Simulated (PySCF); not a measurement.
# NiF₂: ligand-field states, spin distribution

Aim: compute the ligand-field states, spin distribution of NiF₂.

Programs: PySCF 2.14.0, with routines of our own; each step states its level. All values are computed. Atoms count from 0.

## (1) The starting structure

3 atoms, charge 0, states of the metal's open shell are computed; geometry from: model start, shaken.

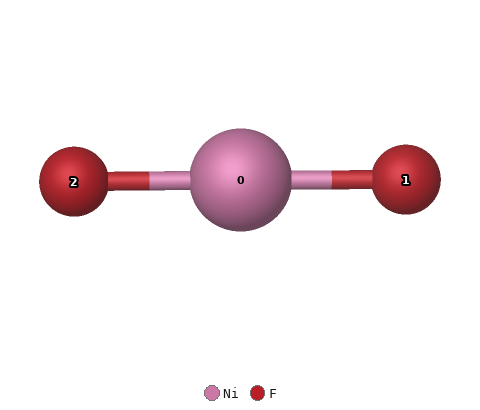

The starting geometry (nickel pink, fluorine red); sticks join atoms by distance alone.

## (2) Geometry optimisation at PBE0-D3(BJ)/def2-TZVP

The job: settings as JSON, then the geometry in Å.

```
{"job": {"xc": "PBE0", "basis": "def2-TZVP", "d3": "d3bj", "grid": 1, "maxiter": 45, "kind": "geom"}, "charge": 0, "metal": "Ni", "open_shell": "d8"}
Ni     0.000020     0.004480    -0.004110
F     -0.013360    -0.006820     1.735130
F      0.000900     0.020100    -1.757380
```

Command:

```bash
> OMP_NUM_THREADS=1 python lf_run.py task.json out
```

One launch serves the whole session: the jobs run in the order shown.

The program printed:

```text
step   0  E = -1707.71939521  max force = 0.014063
step   1  E = -1707.71990635  max force = 0.002559
step   2  E = -1707.71992202  max force = 0.000209
step   3  E = -1707.71992242  max force = 0.000090
optimisation converged
```

It took 18 s on 1 thread of Arm Neoverse V1, shared host; peak memory 0.33 GiB.

Relaxation path:

```csv
step,energy from step 0 (eV),largest force component (eV/Å)
0,0.0000,0.7231
1,-0.0139,0.1316
2,-0.0143,0.0107
3,-0.0143,0.0046
```

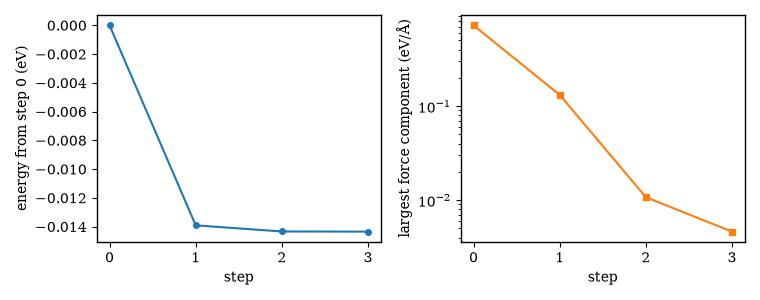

Energy and force, step by step.

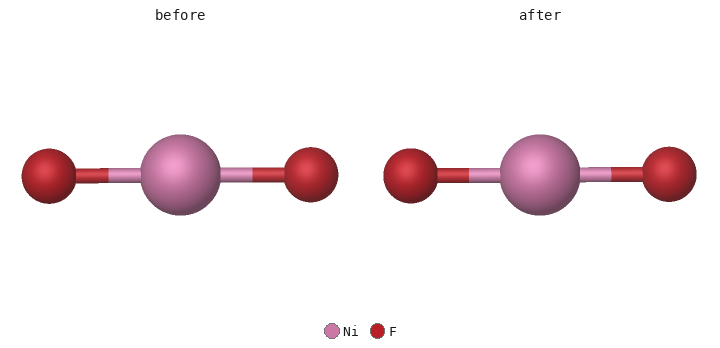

The geometry before (left) and after (right).

Close pairs (by a distance rule), those that changed most:

| bond | before (Å) | after (Å) | change (Å) |
| --- | --- | --- | --- |
| Ni0–F2 | 1.753 | 1.724 | -0.030 |
| Ni0–F1 | 1.739 | 1.724 | -0.016 |

The end geometry stands in the next job.

```csv
at the end point,value
point group (found at 0.08 Å tolerance),Dinfh
"rotational constants (GHz, main isotopes)","4.477, 4.477"
dipole moment (D),0.01
⟨S²⟩,2.005
```

## (3) Ligand-field states: state-averaged CASSCF

The job: settings as JSON, then the geometry in Å.

```
{"job": {"kind": "lf", "basis": {"metal": "x2c-TZVPall", "ligand": "x2c-SVPall"}, "nevpt": true}, "charge": 0, "metal": "Ni", "open_shell": "d8"}
Ni     0.000000     0.000000     0.000000
F     -0.000000     0.000000     1.723558
F      0.000000     0.000000    -1.723529
```

Level: state-averaged CASSCF of the metal d shell, SC-NEVPT2 on the averaged canonical orbitals, state-interaction spin-orbit coupling.

The program printed:

```text
basis functions 76, electrons 46, active (8e, 5o)
stage 1: DIIS on the effective Fock matrix, level shift 0.30
cycle   1  E = -1713.6854559376  dE = -1.714e+03  max|g| = 2.842e+00
cycle   2  E = -1716.0051080267  dE = -2.320e+00  max|g| = 2.424e+00
cycle   3  E = -1716.4538286184  dE = -4.487e-01  max|g| = 2.241e+00
cycle   4  E = -1717.9344774892  dE = -1.481e+00  max|g| = 1.262e-01
cycle   5  E = -1717.9773624231  dE = -4.288e-02  max|g| = 1.223e-01
cycle   6  E = -1717.9820827514  dE = -4.720e-03  max|g| = 6.890e-02
cycle   7  E = -1717.9893520319  dE = -7.269e-03  max|g| = 2.591e-02
cycle   8  E = -1717.9866525154  dE =  2.700e-03  max|g| = 4.072e-02
cycle   9  E = -1717.9838403741  dE =  2.812e-03  max|g| = 5.126e-02
cycle  10  E = -1717.9790424312  dE =  4.798e-03  max|g| = 5.992e-02
cycle  11  E = -1717.9779731284  dE =  1.069e-03  max|g| = 5.643e-02
cycle  12  E = -1717.9735414686  dE =  4.432e-03  max|g| = 8.294e-02
cycle  13  E = -1717.9640006858  dE =  9.541e-03  max|g| = 1.012e-01
cycle  14  E = -1717.9505976733  dE =  1.340e-02  max|g| = 1.326e-01
cycle  15  E = -1717.9167966914  dE =  3.380e-02  max|g| = 1.560e-01
stage 2: quasi-Newton rotations from the point of smallest gradient
cycle  17  E = -1717.9916929635  dE = -2.341e-03  max|g| = 1.670e-02
cycle  18  E = -1717.9918039350  dE = -1.110e-04  max|g| = 1.831e-02
cycle  19  E = -1717.9919236276  dE = -1.197e-04  max|g| = 2.316e-03
cycle  20  E = -1717.9919309281  dE = -7.301e-06  max|g| = 8.815e-04
cycle  21  E = -1717.9919321242  dE = -1.196e-06  max|g| = 3.550e-04
cycle  22  E = -1717.9919322013  dE = -7.711e-08  max|g| = 1.340e-04
cycle  23  E = -1717.9919322146  dE = -1.330e-08  max|g| = 2.704e-05
cycle  24  E = -1717.9919322155  dE = -8.715e-10  max|g| = 8.217e-06
converged average energy = -1717.9919322155

 mult deg   label        CASSCF/cm-1   NEVPT2/cm-1
   3   1   3Sigmag-            0.0           0.0
   3   2   3Pig             -373.6         333.7
   3   2   3Deltag          1422.7        4041.9
   3   2   3Phig            4067.5        6276.6
   1   1   1Sigmag+        13724.3       12072.3
   1   2   1Deltag         15395.4       14241.0
   1   2   1Pig            15925.5       14493.3
   3   2   3Pig            18368.1       17118.8
   1   1   1Sigmag+        23115.1       22050.4
   1   2   1Pig            22880.4       22305.0
   1   2   1Deltag         23872.1       22861.0
   3   1   3Sigmag-        27532.5       28651.2
   1   2   1Phig           28894.5       28864.8
   1   2   1Gammag         34671.1       36957.7
   1   1   1Sigmag+        63166.9       56923.1

spin-orbit levels / cm-1
      0.00  x1  3Sigmag- 0.64 3Pig 0.36
    150.68  x2  3Sigmag- 0.58 3Pig 0.41
    687.87  x2  3Pig 0.97
   1477.65  x1  3Pig 1.00
   1667.46  x2  3Pig 0.56 3Sigmag- 0.42
   2184.32  x1  3Pig 0.63 3Sigmag- 0.36
   4102.36  x2  3Deltag 0.97 3Phig 0.03
   4860.89  x2  3Deltag 0.95
   5561.33  x2  3Deltag 0.97
   6100.62  x2  3Phig 1.00
   7189.61  x2  3Phig 0.97 3Deltag 0.03
   8044.38  x2  3Phig 0.96
  12931.38  x1  1Sigmag+ 0.99
  14961.69  x2  1Deltag 0.90 3Pig 0.08
  15240.64  x2  1Pig 0.95 3Pig 0.05
  17855.14  x2  3Pig 0.92 1Deltag 0.08
  17988.36  x2  3Pig 0.94 1Pig 0.05
  18198.11  x1  3Pig 0.99
  18256.67  x1  3Pig 1.00
  22890.83  x1  1Sigmag+ 0.99
  23188.84  x2  1Pig 0.98
  23702.78  x2  1Deltag 1.00
  29500.45  x1  3Sigmag- 0.99
  29516.68  x2  3Sigmag- 0.99
  29697.88  x2  1Phig 1.00
  37788.82  x2  1Gammag 1.00
  57814.60  x1  1Sigmag+ 1.00
```

It took 2.8 s on 1 thread of Arm Neoverse V1, shared host; peak memory 0.34 GiB.

Warnings kept with the result: spin Hamiltonian not valid, low-lying orbital states.

From this job:

| quantity | value |
| --- | --- |
| spin-orbit constant ζ | 640 cm⁻¹ |

Powder susceptibility:

```csv
T (K),χT (cm³ K/mol),μ(eff)
2,0.063,0.71
5,0.157,1.12
10,0.314,1.58
20,0.628,2.24
30,0.941,2.74
50,1.523,3.49
75,2.058,4.06
100,2.384,4.37
150,2.704,4.65
200,2.855,4.78
250,2.945,4.85
300,3.002,4.90
```

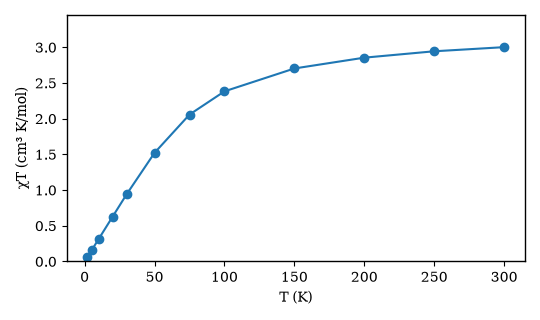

χT against temperature.

The fields below are evaluated on a grid from the run's orbitals.

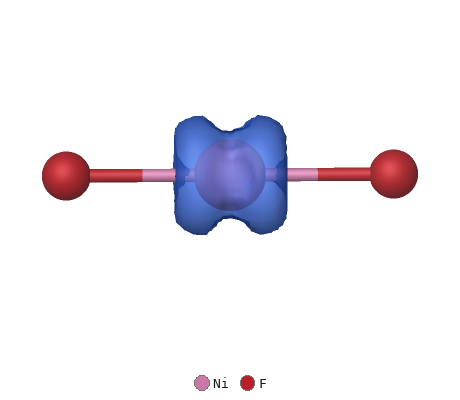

Spin density at ±0.3 e/Å³ (alpha excess blue, beta excess red).

In these pictures sticks join atoms by distance alone, so bonds to metals can be missing or extra.

## (4) Spin distribution: unrestricted DFT, spin states

The job: settings as JSON, then the geometry in Å.

```
{"job": {"kind": "spin", "xc": "BP86"}, "charge": 0, "metal": "Ni", "open_shell": "d8"}
Ni     0.000000     0.000000     0.000000
F     -0.000000     0.000000     1.723558
F      0.000000     0.000000    -1.723529
```

Level: unrestricted DFT energies of the spin multiplicities at one geometry, beside CASSCF and NEVPT2 of the metal shell.

The program printed:

```text
multiplicity 3
final grid: 36248 points
cycle   1  E = -1720.4047385684  dE =  1.307e-01  |g| = 8.039e-01  |ddm| = 1.219e+00
cycle   2  E = -1717.6315732221  dE =  2.773e+00  |g| = 3.348e+00  |ddm| = 1.843e+00
cycle   3  E = -1720.3690772486  dE = -2.738e+00  |g| = 8.541e-01  |ddm| = 1.392e+00
cycle   4  E = -1720.6284157743  dE = -2.593e-01  |g| = 2.867e-01  |ddm| = 5.579e-01
cycle   5  E = -1720.6469833878  dE = -1.857e-02  |g| = 1.011e-02  |ddm| = 1.190e-01
cycle   6  E = -1720.6469470448  dE =  3.634e-05  |g| = 1.537e-02  |ddm| = 8.864e-03
cycle   7  E = -1720.6470099214  dE = -6.288e-05  |g| = 1.645e-03  |ddm| = 5.817e-03
cycle   8  E = -1720.6470109134  dE = -9.921e-07  |g| = 7.169e-04  |ddm| = 1.344e-03
converged SCF energy = -1720.6470109134
multiplicity 1
final grid: 36248 points
cycle   1  E = -1720.3599763434  dE =  1.148e-01  |g| = 7.515e-01  |ddm| = 1.478e+00
cycle   2  E = -1718.6669188253  dE =  1.693e+00  |g| = 2.515e+00  |ddm| = 1.918e+00
cycle   3  E = -1720.2617120028  dE = -1.595e+00  |g| = 9.519e-01  |ddm| = 1.434e+00
cycle   4  E = -1720.4716460644  dE = -2.099e-01  |g| = 6.632e-01  |ddm| = 1.396e+00
cycle   5  E = -1720.5775644235  dE = -1.059e-01  |g| = 1.821e-01  |ddm| = 1.365e+00
cycle   6  E = -1720.5803846475  dE = -2.820e-03  |g| = 1.507e-01  |ddm| = 1.376e+00
cycle   7  E = -1720.5812247447  dE = -8.401e-04  |g| = 1.448e-01  |ddm| = 1.379e+00
cycle   8  E = -1720.6250098303  dE = -4.379e-02  |g| = 7.363e-02  |ddm| = 8.051e-01
cycle   9  E = -1720.6300300877  dE = -5.020e-03  |g| = 5.720e-02  |ddm| = 2.340e-01
cycle  10  E = -1720.6300698901  dE = -3.980e-05  |g| = 5.535e-02  |ddm| = 3.180e-03
cycle  11  E = -1720.6278493844  dE =  2.221e-03  |g| = 6.122e-02  |ddm| = 1.654e-01
cycle  12  E = -1720.6267676677  dE =  1.082e-03  |g| = 7.527e-02  |ddm| = 6.242e-02
cycle  13  E = -1720.6290085936  dE = -2.241e-03  |g| = 5.355e-02  |ddm| = 5.940e-02
cycle  14  E = -1720.6298223703  dE = -8.138e-04  |g| = 4.195e-02  |ddm| = 2.777e-02
cycle  15  E = -1720.6305427018  dE = -7.203e-04  |g| = 3.347e-02  |ddm| = 4.421e-02
cycle  16  E = -1720.6310069223  dE = -4.642e-04  |g| = 1.841e-02  |ddm| = 2.655e-02
cycle  17  E = -1720.6312463155  dE = -2.394e-04  |g| = 5.388e-03  |ddm| = 3.309e-02
cycle  18  E = -1720.6312647947  dE = -1.848e-05  |g| = 3.031e-04  |ddm| = 1.145e-02
cycle  19  E = -1720.6312648135  dE = -1.879e-08  |g| = 1.190e-04  |ddm| = 3.334e-04
converged SCF energy = -1720.6312648135
```

Wall time 6.8 s (1 thread of Arm Neoverse V1, shared host); peak memory 0.34 GiB.

Warnings kept with the result: spin contamination in a lower multiplicity.

## (5) Spin distribution: unrestricted DFT, spin states

The job: settings as JSON, then the geometry in Å.

```
{"job": {"kind": "spin", "xc": "TPSSh"}, "charge": 0, "metal": "Ni", "open_shell": "d8"}
Ni     0.000000     0.000000     0.000000
F     -0.000000     0.000000     1.723558
F      0.000000     0.000000    -1.723529
```

With the program's defaults for keys left out, this is: unrestricted DFT energies of the spin multiplicities at one geometry, beside CASSCF and NEVPT2 of the metal shell.

The program printed:

```text
multiplicity 3
final grid: 36248 points
cycle   1  E = -1720.3487089728  dE = -5.665e-02  |g| = 2.060e-01  |ddm| = 5.178e-01
cycle   2  E = -1720.3095264042  dE =  3.918e-02  |g| = 4.102e-01  |ddm| = 3.601e-01
cycle   3  E = -1720.3617146404  dE = -5.219e-02  |g| = 1.593e-01  |ddm| = 2.353e-01
cycle   4  E = -1720.3659814435  dE = -4.267e-03  |g| = 5.202e-02  |ddm| = 7.254e-02
cycle   5  E = -1720.3672625330  dE = -1.281e-03  |g| = 1.341e-02  |ddm| = 5.801e-02
cycle   6  E = -1720.3679166699  dE = -6.541e-04  |g| = 1.365e-02  |ddm| = 7.306e-02
cycle   7  E = -1720.3681133076  dE = -1.966e-04  |g| = 2.012e-03  |ddm| = 4.844e-02
cycle   8  E = -1720.3681191198  dE = -5.812e-06  |g| = 1.174e-03  |ddm| = 7.541e-03
cycle   9  E = -1720.3681199309  dE = -8.111e-07  |g| = 3.145e-04  |ddm| = 3.292e-03
converged SCF energy = -1720.3681199309
multiplicity 1
final grid: 36248 points
cycle   1  E = -1720.2992514607  dE = -6.343e-02  |g| = 2.425e-01  |ddm| = 4.486e-01
cycle   2  E = -1720.2819504405  dE =  1.730e-02  |g| = 4.075e-01  |ddm| = 2.275e-01
cycle   3  E = -1720.3067225789  dE = -2.477e-02  |g| = 1.241e-01  |ddm| = 1.438e-01
cycle   4  E = -1720.3103562573  dE = -3.634e-03  |g| = 2.409e-02  |ddm| = 5.734e-02
cycle   5  E = -1720.3105105628  dE = -1.543e-04  |g| = 7.026e-03  |ddm| = 1.037e-02
cycle   6  E = -1720.3105216160  dE = -1.105e-05  |g| = 1.025e-03  |ddm| = 2.335e-03
cycle   7  E = -1720.3105218674  dE = -2.515e-07  |g| = 3.801e-05  |ddm| = 4.051e-04
converged SCF energy = -1720.3105218674
```

Wall time 5.5 s (1 thread of Arm Neoverse V1, shared host); peak memory 0.34 GiB.

(Part 1 of 2 ends here.)
